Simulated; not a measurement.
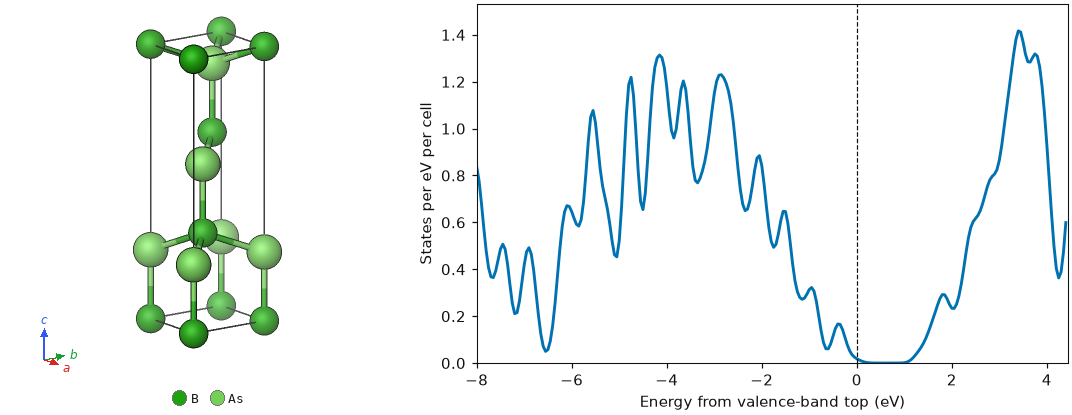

Density of states, beside the structure. Energies are counted from the top of the valence band. The curve is built from the levels of the k mesh with Gaussians 0.3 eV wide, which also blur the band edges.

System: BAs, space group R3m (No. 160), 2 atoms in the cell, zincblende type, epitaxial (111) strain +1.2%.

```
B As
1.0
    -0.02327    2.39778    2.39778
     2.39778   -0.02327    2.39778
     2.39778    2.39778   -0.02327
B As
1 1
Direct
  0.99963 0.99963 0.99963
  0.25037 0.25037 0.25037
```

Level of theory: DFT, r2SCAN, plane waves, PAW, no spin polarisation, 10×10×10 k mesh.

**Is there a gap at the Fermi level, and how wide?**

There is a gap; over the k points computed it is 1.32 eV (indirect; the smallest direct gap is 3.27 eV).

Run time: the r2SCAN single point behind this (2 atoms in its input) took 5.8 s (wall time) on 4 threads (processor not recorded). The program was a development build.
